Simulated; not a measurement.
CH₂ClSi₂ (SMILES [Si]=C[SiH]Cl) (doublet)

```
atom    x (Å)   y (Å)    z (Å)
   C   0.0653  1.4764  -0.9108
  Cl  -2.1579  0.9625   1.5595
  Si  -0.2367  1.4565   0.8844
  Si   1.2423  0.2276  -1.1966
   H   0.7691  0.5395   1.5253
   H  -0.5348  2.1161  -1.5662
```

Geometry: B3LYP-D3(BJ)/def2-SVP.

Computed with an electronic-structure code, isolated molecule in a Gaussian basis; Kohn-Sham density functional theory, functional PBE0.

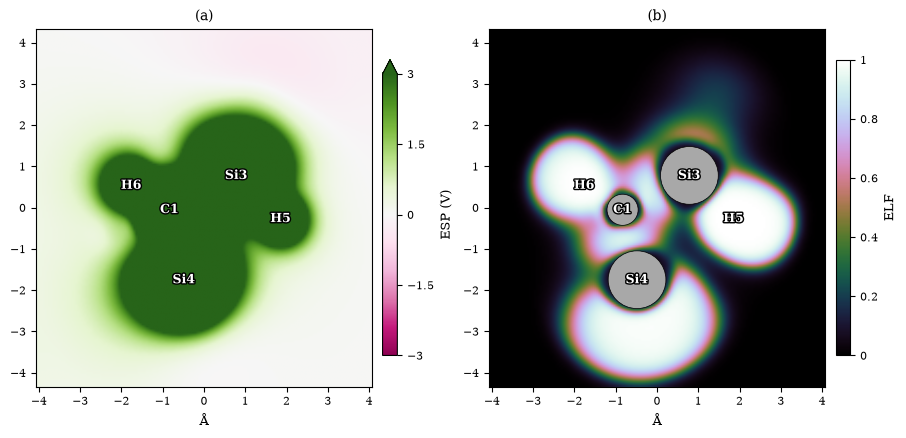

Figure 1. (a) electrostatic potential; (b) ELF on the plane of atoms Si3, C1 and H6. Grey discs cover the atomic cores in the ELF map.

Question: Describe what can be read from this map.

Answer:
- The plane passes through C, Si and H nuclei.
- C–Si (1.74 Å): the ELF peaks at about 0.90 between the atoms; localised, covalent bonding.
- C–H (1.09 Å): the ELF climbs to about 1 towards the hydrogen, as it does in any bond to H; a covalent bond by its length.
- C–Si (1.82 Å): the ELF peaks at about 0.90 between the atoms (a covalent bond).
- Si–H (1.50 Å): the ELF climbs to about 1 towards the hydrogen.
- The ELF also peaks beside Si4, away from the bonds: non-bonding electrons, paired or unpaired.
- In this plane, outside the dense part of the molecule, the potential is most negative (−0.3 V) near Cl2, which lies off the plane.

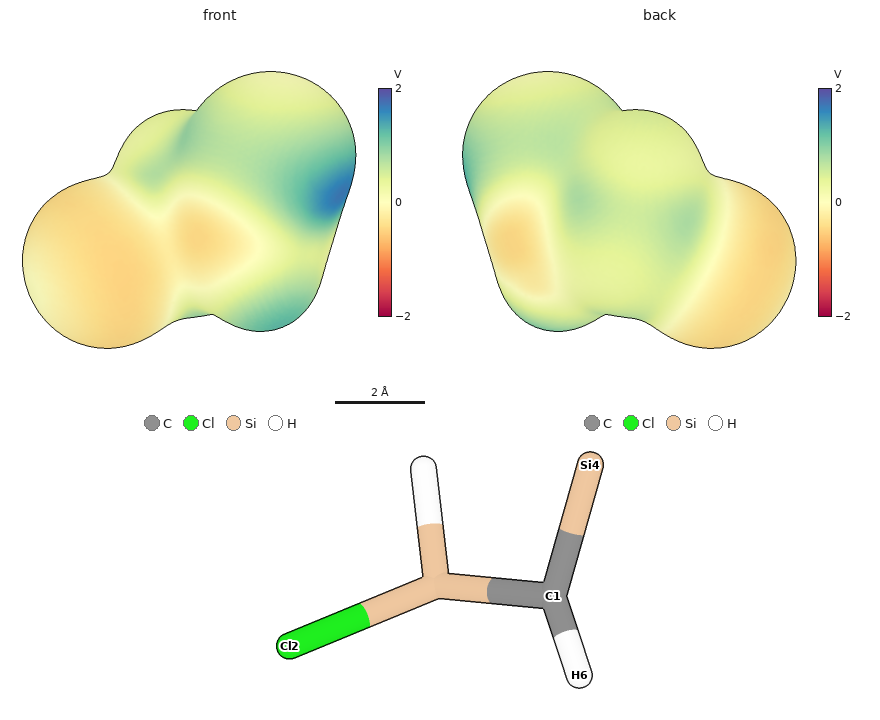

Figure 2. The molecular electrostatic potential painted on the density surface at 0.002 e/bohr³, seen from the front and from behind; red is negative and blue positive. The bare structure is drawn below in the same view.

Question: Describe the electrostatic potential map.

Answer: The most negative region (about −0.5 V) lies over C1 and Cl2, the most positive (about +1.6 V) over Si4.

Question: What dipole moment does the calculation give?

Answer: Its dipole moment is 1.75 D.

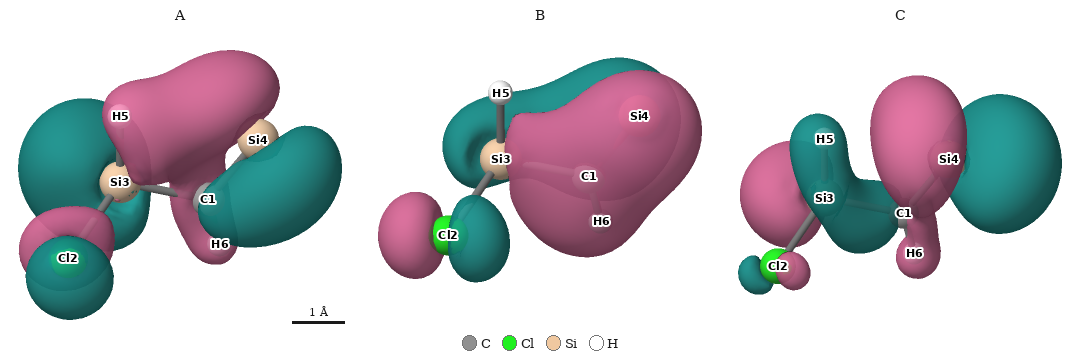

Figure 3. Three frontier orbitals at ±0.08 Å⁻³ᐟ² (teal and pink are the two phases), in no order.

Question: Order the three orbitals by energy and name them. All are α orbitals.

Answer: B is the HOMO−1 (α) (−7.62 eV). By Hirshfeld shares it lies mainly on C1 (about 40 %), Si4 (about 30 %), Si3 (about 15 %) and Cl2 (about 10 %). A is the HOMO (α) (−5.97 eV). Its weight (Hirshfeld) is mainly on Si3 (about 45 %), Si4 (about 30 %), Cl2 (about 10 %) and C1 (about 10 %). C is the LUMO (α) (−2.59 eV). By Hirshfeld shares it lies mainly on Si4 (about 65 %), Si3 (about 20 %) and C1 (about 10 %).

Question: What is the gap between the highest occupied and lowest empty α orbitals?

Answer: 3.38 eV between the orbital energies.

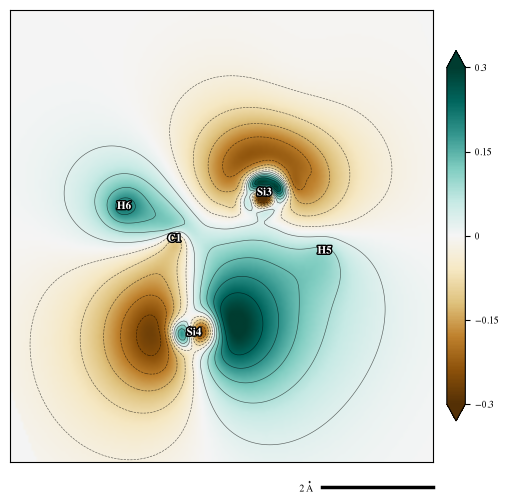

Figure 4. One frontier orbital on the plane of atoms Si3, C1 and H6 (values in Å⁻³ᐟ²; the overall sign is arbitrary).

Question: Which orbital is it: HOMO (β) or LUMO (β)?

Answer: The LUMO (β), at −3.20 eV. Its weight (Hirshfeld) is mainly on Si4 (about 45 %), Si3 (about 35 %), Cl2 (about 10 %) and C1 (about 5 %).

The run behind this (6 atoms in its input) took 19 s of wall time on one thread of Arm Neoverse V1. Command: `dft run input.yaml --threads 1 --pin off --max-ram 2610MiB --events-out events.jsonl --progress --plain --runs-dir runs`. The host was shared, so the time is rough. The program was a development build.
